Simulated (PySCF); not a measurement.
# Geometry relaxation of PBr$_{3}$

The run: geometry relaxation of PBr$_{3}$ (phosphorus tribromide). Method and program: HF/3-21G, RHF (PySCF 2.14.0).

The geometry comes from this level: GFN2-xTB symmetrised. Figures and captions count atoms from 1; the log counts them from 0 in places.

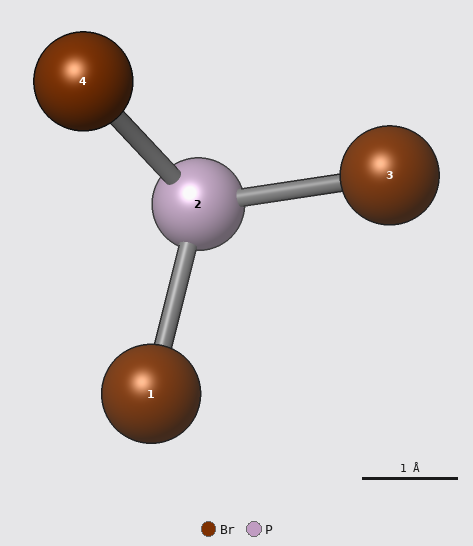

Fig. 1: The structure as given in the input (ball-and-stick view, seen on its broad side; atoms are numbered from 1 in the order of the input).

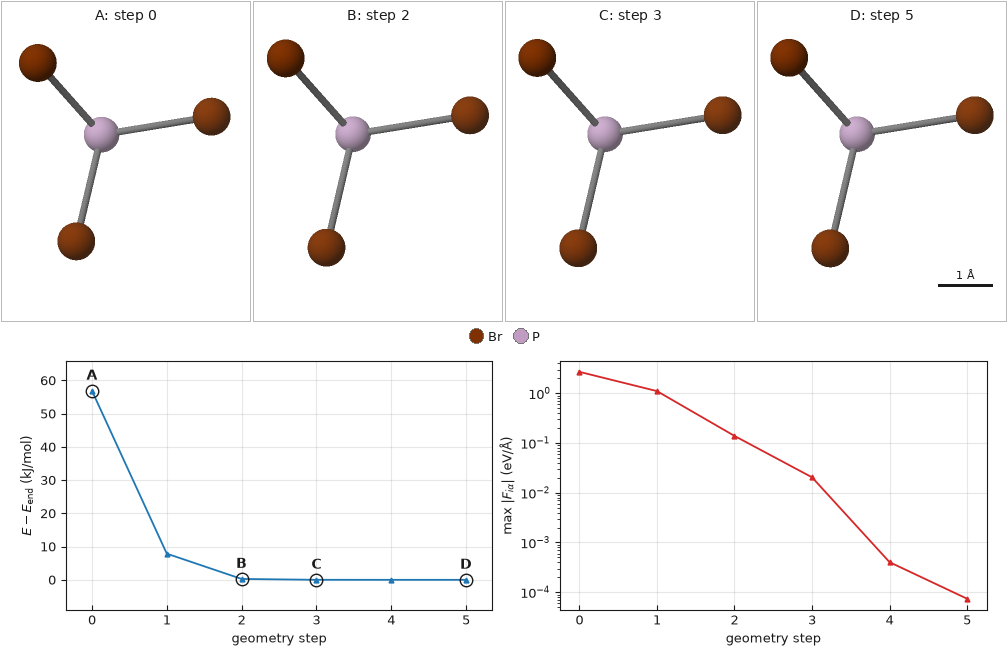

Fig. 2: Frames of the relaxation (ball-and-stick view, seen on its broad side) above the curves, on which the letters mark them (steps are counted from 0).

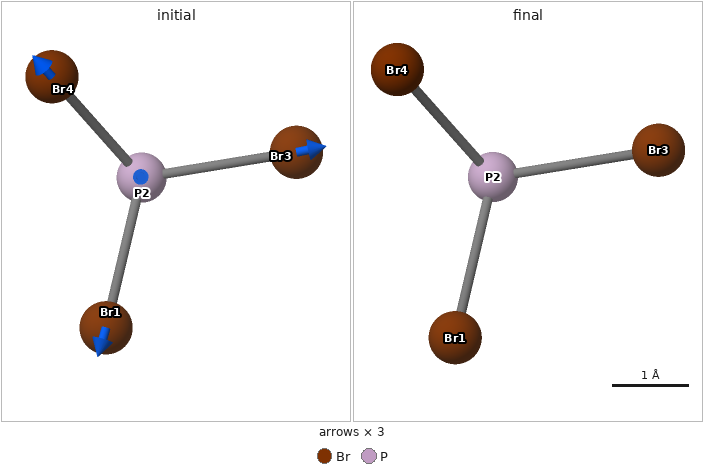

Fig. 3: Before (left) and after (right) the relaxation, at one scale (ball-and-stick view, seen on its broad side). The blue arrows give the displacements, magnified 3 times. The largest moves after the best rigid fit, 0.14 Å, are those of Br1, Br3 and Br4. Largest moves by element: Br 0.14 Å, P 0.07 Å. Distances before and after: Br1–P2 2.222 → 2.386 Å. The energy falls by 56.9 kJ/mol in 5 geometry steps. Largest force component: 2.7 eV/Å at the start, under 0.0001 eV/Å at the end. (Atoms are counted from 1 in the order of the input.)

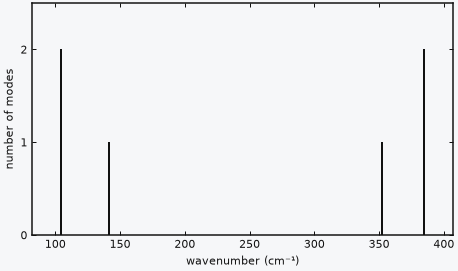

Fig. 4: Harmonic vibrational wavenumbers from the force constants; neighbouring modes closer than 3 cm⁻¹ are counted in one stick. 6 modes from 104 to 385 cm⁻¹, none imaginary.

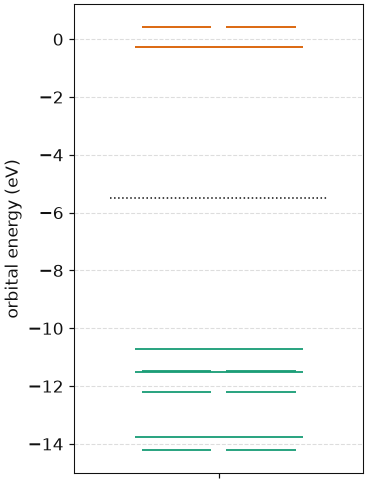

Fig. 5: Orbital energies near the frontier; the dotted line parts filled from empty levels, and levels within 0.02 eV of each other stand side by side. Highest filled −10.70 eV, lowest empty −0.28 eV, 10.42 eV apart.

These pictures come from the run below.

### Input file (run.py)
```python
from pyscf import gto, scf, symm
from pyscf.hessian import thermo
from pyscf.geomopt.geometric_solver import kernel as optimise

mol = gto.Mole()
mol.atom = '''
Br    -0.564879     0.730203     3.629468
P     -1.419071    -0.916370    -0.138509
Br     2.205322    -2.859031    -0.993894
Br    -1.090393     2.484088    -2.581797
'''
mol.max_memory = 1860
mol.unit = 'bohr'
mol.charge = 0
mol.verbose = 3
mol.basis = '3-21g'
mol.build()

mf = scf.RHF(mol)
mf.conv_tol = 1e-10
converged, mol_eq = optimise(mf, maxsteps=80)
print('converged:', converged)
print(mol_eq.tostring())

mf.reset(mol_eq)
mol = mol_eq
mf.kernel()
energy = mf.e_tot
print(f'total energy: {energy:.8f} hartree')
hess = mf.Hessian().kernel()
modes = thermo.harmonic_analysis(mol, hess)
thermo.dump_normal_mode(mol, modes)
symm.geom.TOLERANCE = 1e-3  # for the symmetry number
th = thermo.thermo(mf, modes['freq_au'], 298.15, 101325)
thermo.dump_thermo(mol, th)
```

Run as:
```bash
OMP_NUM_THREADS=1 python run.py
```

### Log
```
#|     Arguments passed to driver run_optimizer():      |#
customengine              <pyscf.geomopt.geometric_solver.PySCFEngine object>
maxiter                   80
----------------------------------------------------------
Custom engine selected.
Bonds will be generated from interatomic distances less than 1.20 times sum of covalent radii
12 internal coordinates being used (instead of 12 Cartesians)
Internal coordinate system (atoms numbered from 1):
Distance 1-2
Distance 2-3
Distance 2-4
Angle 1-2-3
Angle 1-2-4
Angle 3-2-4
Translation-X 1-4
Translation-Y 1-4
Translation-Z 1-4
Rotation-A 1-4
Rotation-B 1-4
Rotation-C 1-4
<class 'geometric.internal.Distance'> : 3
<class 'geometric.internal.Angle'> : 3
<class 'geometric.internal.TranslationX'> : 1
<class 'geometric.internal.TranslationY'> : 1
<class 'geometric.internal.TranslationZ'> : 1
<class 'geometric.internal.RotationA'> : 1
<class 'geometric.internal.RotationB'> : 1
<class 'geometric.internal.RotationC'> : 1
> ===== Optimization Info: ====
> Job type: Energy minimization
> Maximum number of optimization cycles: 80
> Initial / maximum trust radius (Angstrom): 0.100 / 0.300
> Convergence Criteria:
> Will converge when all 5 criteria are reached:
>  |Delta-E| < 1.00e-06
>  RMS-Grad  < 3.00e-04
>  Max-Grad  < 4.50e-04
>  RMS-Disp  < 1.20e-03
>  Max-Disp  < 1.80e-03
> === End Optimization Info ===

Geometry optimization cycle 1
Cartesian coordinates (Angstrom)
 Atom        New coordinates             dX        dY        dZ
  Br  -0.298921   0.386407   1.920632    0.000000  0.000000  0.000000
   P  -0.750940  -0.484922  -0.073296    0.000000  0.000000  0.000000
  Br   1.167006  -1.512934  -0.525946    0.000000  0.000000  0.000000
  Br  -0.577011   1.314523  -1.366228    0.000000  0.000000  0.000000
converged SCF energy = -8019.13971388702
--------------- RHF_Scanner gradients ---------------
         x                y                z
0 Br    -0.0080010362    -0.0190950147    -0.0476460809
1 P     0.0524825651     0.0339308884     0.0051785936
2 Br    -0.0431709610     0.0265261877     0.0111426318
3 Br    -0.0013105679    -0.0413620614     0.0313248555
----------------------------------------------
cycle 1: E = -8019.13971389  dE = -8019.14  norm(grad) = 0.10962
Step    0 : Gradient = 5.481e-02/6.271e-02 (rms/max) Energy = -8019.1397138870
Hessian Eigenvalues: 5.00000e-02 5.00000e-02 5.00000e-02 ... 2.50000e-01 2.50000e-01 2.50000e-01

Geometry optimization cycle 2
Cartesian coordinates (Angstrom)
 Atom        New coordinates             dX        dY        dZ
  Br  -0.323495   0.404886   2.033800   -0.024574  0.018479  0.113168
   P  -0.747580  -0.482779  -0.073006    0.003360  0.002143  0.000290
  Br   1.229287  -1.607029  -0.557776    0.062281 -0.094095 -0.031830
  Br  -0.618079   1.387995  -1.447856   -0.041068  0.073473 -0.081628
converged SCF energy = -8019.15838386048
--------------- RHF_Scanner gradients ---------------
         x                y                z
0 Br    -0.0047292656    -0.0066442883    -0.0125403823
1 P     0.0215201469     0.0139129206     0.0021231296
2 Br    -0.0137866465     0.0051102000     0.0026087025
3 Br    -0.0030042348    -0.0123788322     0.0078085502
----------------------------------------------
cycle 2: E = -8019.15838386  dE = -0.01867  norm(grad) = 0.0364855
Step    1 : Displace = 1.016e-01/1.173e-01 (rms/max) Trust = 1.000e-01 (=) Grad = 1.824e-02/2.571e-02 (rms/max) E (change) = -8019.1583838605 (-1.867e-02) Quality = 0.904
Hessian Eigenvalues: 5.00000e-02 5.00000e-02 5.00000e-02 ... 2.50000e-01 2.50000e-01 3.11162e-01

Geometry optimization cycle 3
Cartesian coordinates (Angstrom)
 Atom        New coordinates             dX        dY        dZ
  Br  -0.302217   0.419597   2.039124    0.021278  0.014711  0.005324
   P  -0.813351  -0.525278  -0.079463   -0.065771 -0.042499 -0.006457
  Br   1.252979  -1.595485  -0.556513    0.023692  0.011543  0.001264
  Br  -0.597278   1.404240  -1.447987    0.020801  0.016244 -0.000131
converged SCF energy = -8019.16128420154
--------------- RHF_Scanner gradients ---------------
         x                y                z
0 Br    -0.0000817377    -0.0008534533    -0.0027016519
1 P     0.0018785068     0.0012173420     0.0001893466
2 Br    -0.0021000420     0.0017674695     0.0006764906
3 Br     0.0003032730    -0.0021313582     0.0018358147
----------------------------------------------
cycle 3: E = -8019.1612842  dE = -0.00290034  norm(grad) = 0.00539233
Step    2 : Displace = 4.545e-02/7.857e-02 (rms/max) Trust = 1.414e-01 (+) Grad = 2.696e-03/2.834e-03 (rms/max) E (change) = -8019.1612842015 (-2.900e-03) Quality = 1.059
Hessian Eigenvalues: 5.00000e-02 5.00000e-02 5.00000e-02 ... 2.50000e-01 2.50000e-01 3.30672e-01

Geometry optimization cycle 4
Cartesian coordinates (Angstrom)
 Atom        New coordinates             dX        dY        dZ
  Br  -0.305272   0.421120   2.050583   -0.003055  0.001523  0.011459
   P  -0.811339  -0.523986  -0.079276    0.002012  0.001292  0.000187
  Br   1.258757  -1.605416  -0.559803    0.005778 -0.009931 -0.003290
  Br  -0.602013   1.411356  -1.456342   -0.004735  0.007116 -0.008356
converged SCF energy = -8019.16138224948
--------------- RHF_Scanner gradients ---------------
         x                y                z
0 Br     0.0000190413    -0.0001064633    -0.0003976165
1 P     0.0001836032     0.0001200032     0.0000199347
2 Br    -0.0002789178     0.0002815790     0.0001030283
3 Br     0.0000762734    -0.0002951189     0.0002746535
----------------------------------------------
cycle 4: E = -8019.16138225  dE = -9.80479e-05  norm(grad) = 0.000744546
Step    3 : Displace = 1.042e-02/1.196e-02 (rms/max) Trust = 2.000e-01 (+) Grad = 3.723e-04/4.121e-04 (rms/max) E (change) = -8019.1613822495 (-9.805e-05) Quality = 1.147
Hessian Eigenvalues: 5.00000e-02 5.00000e-02 5.00000e-02 ... 2.50000e-01 2.50000e-01 3.02013e-01

Geometry optimization cycle 5
Cartesian coordinates (Angstrom)
 Atom        New coordinates             dX        dY        dZ
  Br  -0.306048   0.421318   2.052858   -0.000776  0.000197  0.002275
   P  -0.810438  -0.523407  -0.079192    0.000901  0.000579  0.000085
  Br   1.259745  -1.607507  -0.560476    0.000988 -0.002091 -0.000674
  Br  -0.603125   1.412670  -1.458028   -0.001112  0.001314 -0.001686
converged SCF energy = -8019.16138474257
--------------- RHF_Scanner gradients ---------------
         x                y                z
0 Br     0.0000037018    -0.0000000600    -0.0000078223
1 P    -0.0000068762    -0.0000040248    -0.0000000899
2 Br    -0.0000017791     0.0000076225     0.0000022673
3 Br     0.0000049535    -0.0000035377     0.0000056450
----------------------------------------------
cycle 5: E = -8019.16138474  dE = -2.49309e-06  norm(grad) = 1.65442e-05
Step    4 : Displace = 2.155e-03/2.411e-03 (rms/max) Trust = 2.828e-01 (+) Grad = 8.272e-06/8.654e-06 (rms/max) E (change) = -8019.1613847426 (-2.493e-06) Quality = 1.025
Hessian Eigenvalues: 5.00000e-02 5.00000e-02 5.00000e-02 ... 2.50000e-01 2.50000e-01 2.92500e-01

Geometry optimization cycle 6
Cartesian coordinates (Angstrom)
 Atom        New coordinates             dX        dY        dZ
  Br  -0.306087   0.421316   2.052932   -0.000040 -0.000002  0.000075
   P  -0.810366  -0.523361  -0.079185    0.000072  0.000046  0.000006
  Br   1.259763  -1.607586  -0.560500    0.000019 -0.000079 -0.000024
  Br  -0.603176   1.412705  -1.458085   -0.000051  0.000035 -0.000057
converged SCF energy = -8019.16138474536
--------------- RHF_Scanner gradients ---------------
         x                y                z
0 Br     0.0000003517     0.0000002612     0.0000001782
1 P    -0.0000014401    -0.0000007651     0.0000000901
2 Br     0.0000007217     0.0000000123    -0.0000000742
3 Br     0.0000003666     0.0000004916    -0.0000001942
----------------------------------------------
cycle 6: E = -8019.16138475  dE = -2.79579e-09  norm(grad) = 1.95739e-06
Step    5 : Displace = 8.460e-05/8.572e-05 (rms/max) Trust = 3.000e-01 (+) Grad = 9.787e-07/1.633e-06 (rms/max) E (change) = -8019.1613847454 (-2.796e-09) Quality = 1.059
Hessian Eigenvalues: 5.00000e-02 5.00000e-02 5.00000e-02 ... 2.50000e-01 2.50000e-01 2.92500e-01
Converged! =D

converged: True
Br         -0.30608745        0.42131551        2.05293234
P          -0.81036618       -0.52336074       -0.07918546
Br          1.25976323       -1.60758601       -0.56049987
Br         -0.60317571        1.41270461       -1.45808524
converged SCF energy = -8019.16138474535
total energy: -8019.16138475 hartree
Mode                                 0                   1                   2
Irrep
Freq [cm^-1]                      104.2762            104.2763            141.3882
Reduced mass [au]                  72.7587             72.7587             65.1773
Force const [Dyne/A]                0.4661              0.4661              0.7677
Char temp [K]                     150.0303            150.0304            203.4262
Normal mode                   x     y     z       x     y     z       x     y     z
       0  Br                 0.03 -0.06  0.02   -0.02  0.01  0.05   -0.02  0.00  0.06
       1   P                -0.02  0.04 -0.01   -0.01  0.00  0.04    0.06  0.04  0.01
       2  Br                -0.02  0.04  0.04   -0.02  0.04 -0.05    0.02 -0.05 -0.02
       3  Br                -0.00  0.01 -0.06    0.04 -0.05 -0.02   -0.03  0.03 -0.04
Mode                                 3                   4                   5
Irrep
Freq [cm^-1]                      351.8878            384.8639            384.8645
Reduced mass [au]                  36.7710             36.0246             36.0246
Force const [Dyne/A]                2.6826              3.1439              3.1439
Char temp [K]                     506.2882            553.7334            553.7343
Normal mode                   x     y     z       x     y     z       x     y     z
       0  Br                -0.01 -0.02 -0.03    0.00  0.00  0.01    0.01  0.02  0.04
       1   P                 0.13  0.08  0.01    0.08 -0.13  0.01    0.02 -0.01 -0.16
       2  Br                -0.03  0.01  0.01   -0.04  0.02  0.01   -0.01  0.01  0.01
       3  Br                -0.01 -0.03  0.02    0.00  0.03 -0.02   -0.00 -0.02  0.02
temperature 298.1500 [K]
pressure 101325.00 [Pa]
Rotational constants [GHz] 0.88829 0.88829 0.47206
Symmetry number 3
Zero-point energy (ZPE) 0.00335 [Eh]   8801.865 [J/mol]
                           tot       elec      trans        rot        vib
Entropy [J/mol/K]       352.988      0.000    178.599    121.133     53.255
Cv [J/mol/K]             68.373      0.000     12.472     12.472     43.429
Cp [J/mol/K]             76.687      0.000     20.786     12.472     43.429
Internal energy [J/mol]                      3718.434   3718.434  16991.615
Internal energy [Eh]   -8019.15208  -8019.16138
Enthalpy [J/mol]                             6197.391   3718.434  16991.615
Enthalpy [Eh]          -8019.15114
Gibbs free energy [J/mol]                  -47051.973 -32397.468   1113.653
Gibbs free energy [Eh] -8019.19122
```

### Trajectory as extended XYZ (Å, eV, eV/Å), 6 frames, from step=0 to step=5
```
4
Properties=species:S:1:pos:R:3:forces:R:3 step=0 energy=-218211.90812
Br   -0.2989    0.3864    1.9206    0.4114   0.9819   2.4501
P    -0.7509   -0.4849   -0.0733   -2.6988  -1.7448  -0.2663
Br    1.1670   -1.5129   -0.5259    2.2199  -1.3640  -0.5730
Br   -0.5770    1.3145   -1.3662    0.0674   2.1269  -1.6108
4
Properties=species:S:1:pos:R:3:forces:R:3 step=1 energy=-218212.41615
Br   -0.3235    0.4049    2.0338    0.2432   0.3417   0.6449
P    -0.7476   -0.4828   -0.0730   -1.1066  -0.7154  -0.1092
Br    1.2293   -1.6070   -0.5578    0.7089  -0.2628  -0.1341
Br   -0.6181    1.3880   -1.4479    0.1545   0.6365  -0.4015
4
Properties=species:S:1:pos:R:3:forces:R:3 step=2 energy=-218212.49507
Br   -0.3022    0.4196    2.0391    0.0042   0.0439   0.1389
P    -0.8134   -0.5253   -0.0795   -0.0966  -0.0626  -0.0097
Br    1.2530   -1.5955   -0.5565    0.1080  -0.0909  -0.0348
Br   -0.5973    1.4042   -1.4480   -0.0156   0.1096  -0.0944
4
Properties=species:S:1:pos:R:3:forces:R:3 step=3 energy=-218212.49774
Br   -0.3053    0.4211    2.0506   -0.0010   0.0055   0.0204
P    -0.8113   -0.5240   -0.0793   -0.0094  -0.0062  -0.0010
Br    1.2588   -1.6054   -0.5598    0.0143  -0.0145  -0.0053
Br   -0.6020    1.4114   -1.4563   -0.0039   0.0152  -0.0141
4
Properties=species:S:1:pos:R:3:forces:R:3 step=4 energy=-218212.49781
Br   -0.3060    0.4213    2.0529   -0.0002   0.0000   0.0004
P    -0.8104   -0.5234   -0.0792    0.0004   0.0002   0.0000
Br    1.2597   -1.6075   -0.5605    0.0001  -0.0004  -0.0001
Br   -0.6031    1.4127   -1.4580   -0.0003   0.0002  -0.0003
4
Properties=species:S:1:pos:R:3:forces:R:3 step=5 energy=-218212.49781
Br   -0.3061    0.4213    2.0529    0.0000   0.0000   0.0000
P    -0.8104   -0.5234   -0.0792    0.0001   0.0000   0.0000
Br    1.2598   -1.6076   -0.5605    0.0000   0.0000   0.0000
Br   -0.6032    1.4127   -1.4581    0.0000   0.0000   0.0000
```

### Key numbers

- outcome: converged
- total energy: −8019.161385 hartree
- basis functions: 79
- HOMO: −10.70 eV
- LUMO: −0.28 eV
- zero-point energy: 0.003352 hartree
- dipole moment: 1.29 D
- wavenumbers, lowest and highest: 104 and 385 cm⁻¹
- hardware: 1 thread of Intel Xeon @ 2.50GHz (Skylake/Cascade Lake), 189 GiB of memory available, shared host
- wall time: 3.4 min
- peak memory: 0.18 GiB
